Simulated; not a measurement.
**KBr: GW calculation**

KBr (Pm-3m, 2 atoms in the cell), computed with DFT, PBE, plane waves, PAW, no spin polarisation.

The structure was built on a prototype by a generator. Some settings of this run were made unusual or wrong on purpose. The geometry comes from this level: r2SCAN.

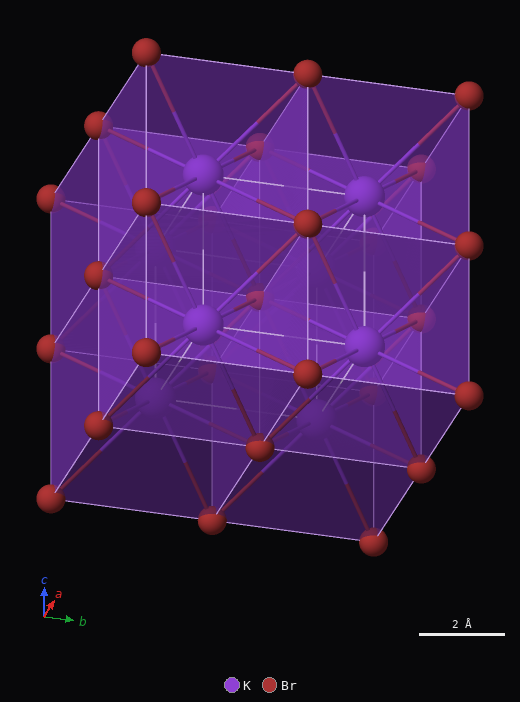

Figure 1. The structure as given in the input (polyhedral view of the cell of the calculation, seen at an oblique angle; polyhedra are completed across the faces of the cell).

Input file:
```yaml
crystal:
  lattice:
    - [3.9763217797, 0.0, 0.0]
    - [0.0, 3.9763217797, 0.0]
    - [0.0, 0.0, 3.9763217797]
  atoms:
    - { symbol: K, position: [0.0, 0.0, 0.0] }
    - { symbol: Br, position: [0.5, 0.5, 0.5] }
kpoints:
  mp_grid: { grid: [2, 2, 2] }
hamiltonian:
  xc: pbe
scf:
  occupations: { method: fixed }
gw:
  n_empty_bands: 8
  ecut_chi: 80
  qp_bands: [v1, c1]
  qp_kpoints: band_edges
  screening: { model: contour_deformation }
```

Hardware: 4 threads of an x86-64 CPU, shared host.

Run as:
```bash
dft run input.yaml --threads 4 --pin off --max-ram 3686MiB --backend cpu --events-out ev --progress --plain --runs-dir out
```

What the program printed:
```
Engine: dft, x86_64-unknown-linux-gnu
Pseudopotentials: kind: paw
Pseudopotential: K, paw, valence charge 9, recommended cutoff 420 eV (normal), K.paw
Pseudopotential: Br, paw, valence charge 7, recommended cutoff 420 eV (normal), Br.paw
Functional definition: PBE
  parameter kappa = 0.804
  parameter beta = 0.06672455060314922
  exchange = pbe_x(kappa = kappa, mu = beta*pi^2/3)
  correlation = pbe_c(beta = beta)
Crystal: 2 atoms, lattice volume = 62.870 Å³
Basis set: ecut = 420 eV, 1237 PW (Γ)
Bands: 12, of which v1, the nominal top of the filled ones, is band 8 counted from 1 (7 counted from 0)
Symmetry: 48 space group operations
Space group: Pm-3m (ITA 221), of the structure as read, at distance tolerance 4.0e-5 Å
k-points: 4 of 8
Non-local potential: K, projectors of the file, l = 0: 3, l = 1: 2, l = 2: 2
Non-local potential: Br, projectors of the file, l = 0: 2, l = 1: 2, l = 2: 2
PAW form: soft (Blöchl's): semilocal exchange-correlation on the pseudo side does not see the compensation charge
PAW one-centre angular grid: K, 110 points (default); XC on 64 Gauss nodes
PAW one-centre angular grid: Br, 110 points (default); XC on 64 Gauss nodes
Initial density: superposition of atomic densities (neutral atoms: chi_scale 0, normalization atom), corrected by the library's trained network
Initial wavefunctions: pseudopotential atomic-orbital guess
Functional: x = pbe(κ = 0.804, μ = 0.2195149727645171), c = pbe(β = 0.06672455060314922)
SCF iter   1: F=—  HF=-4324.039248 eV  |F-HF|=—  |Δ(HF+E_count)|=         —  Δρ=3.73e-3  dr2=1.83e-2  ethr=1.77e-3  ⟨swp⟩=4.8  Hψ=254  notcnv=0  defer=6
preconditioner: auto → none  [insulator: Δε(μ)=4.009 eV  Ē_g=14.665 eV  n_scr=6 (ndim 8)  ℏωp=17.5 eV  f_vac=0.004  ε∞_Penn≈2.4]
SCF iter   2: F=—  HF=-4324.034357 eV  |F-HF|=—  |Δ(HF+E_count)|=   4.89e-3  Δρ=1.00e-3  dr2=4.60e-4  ethr=1.14e-4  ⟨swp⟩=2.0  Hψ=109  notcnv=0  defer=6
SCF iter   3: F=—  HF=-4324.034554 eV  |F-HF|=—  |Δ(HF+E_count)|=   1.96e-4  Δρ=4.57e-4  dr2=1.10e-4  ethr=2.87e-6  ⟨swp⟩=2.2  Hψ=74  notcnv=0  defer=6
SCF iter   4: F=—  HF=-4324.034665 eV  |F-HF|=—  |Δ(HF+E_count)|=   1.11e-4  Δρ=1.43e-4  dr2=1.23e-5  ethr=6.90e-7  ⟨swp⟩=2.2  Hψ=74  notcnv=0  defer=3
SCF iter   5: F=—  HF=-4324.034674 eV  |F-HF|=—  |Δ(HF+E_count)|=   8.71e-6  Δρ=2.16e-5  dr2=3.75e-7  ethr=7.68e-8  ⟨swp⟩=2.8  Hψ=83  notcnv=0  defer=1
SCF iter   6: F=-4324.034674 eV  HF=-4324.034674 eV  |F-HF|=1.43e-9  |Δ(HF+E_count)|=   3.85e-7  Δρ=2.47e-6  dr2=3.44e-9  ethr=6.25e-10  ⟨swp⟩=4.5  Hψ=206  notcnv=0
SCF 1 converged in 6 iterations: F = -4324.034674 eV  dr2 = 3.44e-9
  greatest PAW one-centre occupation: 0.987 electrons in one spin orbital (limit 2), on the K atom at site 0 (counted from 0), in its partial waves of l = 0
```

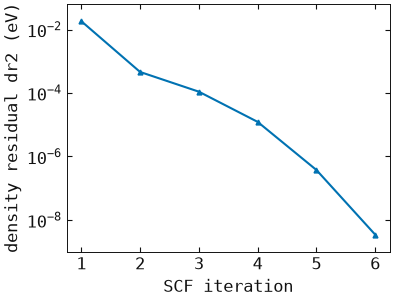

Figure 2. Convergence of the self-consistent field: density residual dr2 against the SCF iteration. The residual falls at every step.

```
NSCF: frozen V_eff on 4 k-points
G₀W₀ screening: q 1/4
G₀W₀ screening: q 2/4
G₀W₀ screening: q 3/4
G₀W₀ screening: q 4/4
G₀W₀ self-energy: k 1/4
G₀W₀ self-energy: k 2/4
G₀W₀ self-energy: k 3/4
G₀W₀ self-energy: k 4/4
SCF converged after 6 iterations
Free energy (F): -4324.034674 eV
Harris-Foulkes:  -4324.034674 eV  (|F-HF|=1.43e-9)
Internal energy: -4324.034674 eV  (E = F + TS)
E sigma→0 (E₀):  -4324.034674 eV
Fermi energy:    2.876164 eV
--- Per-component energies (eV) ---
  E_band       = -116.463789
  E_kinetic    = 389.926879
  E_local      = -754.418474  (includes V_loc(G=0)·N_el)
  E_nonlocal   = 82.902348
  E_hartree    = 237.905537
  E_xc         = -401.266233
  E_vxc        = -270.461833  (∫ρ·V_xc dr)
  E_paw        = -3028.262374  (= ΣΔE_a)
  E_vpaw       = -40.223781  (= ΣTr[D̂ρ^β])
  E_aug_tail   = -0.000003  (compensation charges beyond the density's cutoff)
  E_ewald      = -850.822355
  E_smearing   = -0.000000  (= −TS)
  E_closure    = 0.000000  (closes the sum)
  Σ components = -4324.034674   (vs F -4324.034674, Δ=0.00e0)
--- Band table (eV) ---
  k-point 0: bands = ["-25.9652", "-9.9693", "-9.3836", "-9.3836", "-9.3836", "2.5917", "2.5917", "2.5917", "6.7915", "8.5295", "8.5295", "12.3805"]
  k-point 1: bands = ["-25.9527", "-10.2359", "-9.3607", "-9.3607", "-9.0799", "0.7421", "2.6086", "2.6086", "9.4533", "9.8727", "10.6958", "11.7192"]
  k-point 2: bands = ["-25.9411", "-9.6858", "-9.5480", "-9.5480", "-9.3434", "1.3684", "1.3684", "2.8762", "7.9618", "9.2914", "10.7640", "10.7640"]
  k-point 3: bands = ["-25.9300", "-9.5399", "-9.5091", "-9.5091", "-9.5091", "1.3013", "1.3013", "1.3013", "10.2608", "10.2608", "10.2608", "12.2737"]
--- G₀W₀: contour deformation, 5 samples at zero and on the imaginary axis and 1 off it, 8 q-points, 8 empty bands' worth ---
  eigenvalues of the whole cell's RPA ε∞ on this k-mesh (on a slab, of 1 + 4πα/V) = 3.4313, 3.4313, 3.4313; static W/v taken at q = 0 is 0.291433
  bands read: the sum over 16 bands ends inside a degenerate multiplet in 1 slot, whose members it reads at an even weight; the widest, k=1: bands 16 to 17 (counted from 1) at 1/2 each
  gw.qp_kpoints: band_edges: 4 of 4 stored k-points solved, in 1 pass; an edge of the gap read off the rows below is read off those points alone
    ik  band        ε_KS         Σx   Σc(E_QP)       V_xc       Z   E_QP_lin       E_QP  E_QP is
     0     8      2.5917   -19.8011     3.3475   -15.6376  0.8052     1.7644     1.7757  root
     0     9      6.7915    -4.8141    -2.7579    -9.0307  0.8403     8.2827     8.2502  root
     1     8      2.6086   -19.6551     3.3379   -15.5158  0.8053     1.7964     1.8072  root
     1     9      9.4533    -4.9377    -2.6908    -9.3625  0.8405    11.2380    11.1873  root
     2     8      2.8762   -20.1371     3.3768   -16.0117  0.8068     2.1182     2.1276  root
     2     9      7.9618    -3.8208    -2.6667    -8.1014  0.8421     9.6171     9.5757  root
     3     8      1.3013   -18.0879     3.2839   -13.7579  0.7969     0.2348     0.2553  root
     3     9     10.2608    -4.3555    -2.6191    -8.6356  0.8416    11.9682    11.9217  root
```

What the run reported:

- outcome: converged
- space group (tolerance 0.01 Å): Pm-3m (221)
- electrons treated: 16
- free energy: −4324.0347 eV
- Fermi energy: 2.876 eV
- gap on the k-point mesh: 3.92 eV
- quasiparticle gap on the mesh: 6.12 eV
- wall time: 3.4 s (CPU time 3.1 s)
- peak memory: 0.29 GiB

Some settings of this run were drawn to be unusual or wrong. It converged; results that depend on the unusual settings are not reference values. The GW levels are not extrapolated in basis or mesh.
